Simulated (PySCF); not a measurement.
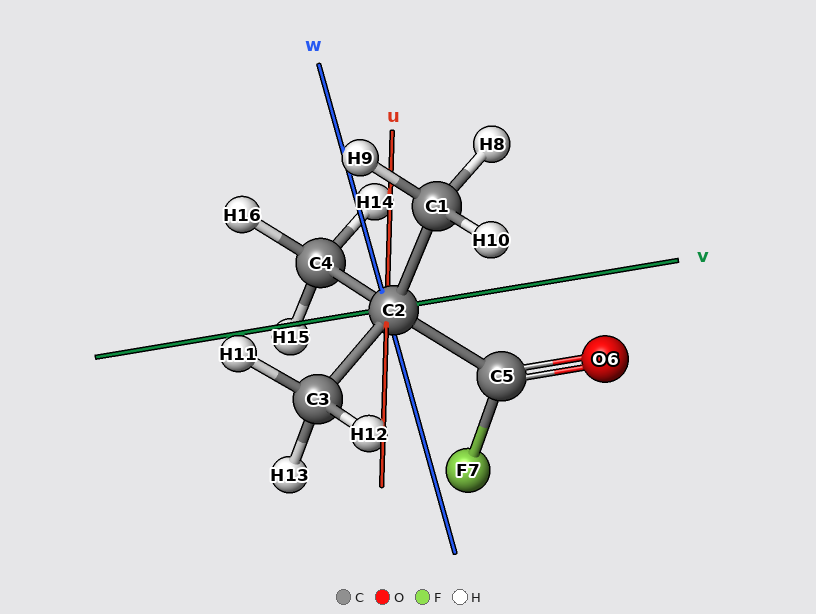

The lines u, v and w are the principal axes of the static dipole polarisability. The geometry was computed by an optimisation with GFN2-xTB. No frequency run is at hand to confirm it as a minimum. Level of theory: PBE0/def2-SVPD (PySCF 2.14.0).

Question: Along which axis is the molecule most polarisable, and along which least?

Answer: Most along v (nearly parallel to the C5–O6 bond), least along u.

Question: Give the three principal values.

Answer: u 59.5, v 67.5, w 63.3 bohr³; mean 63.4, anisotropy 7.0 bohr³.

Cost: the TDDFT PBE0/def2-SVPD run behind this (16 atoms in its input) needed 41 s (wall time) on one thread (processor not recorded).
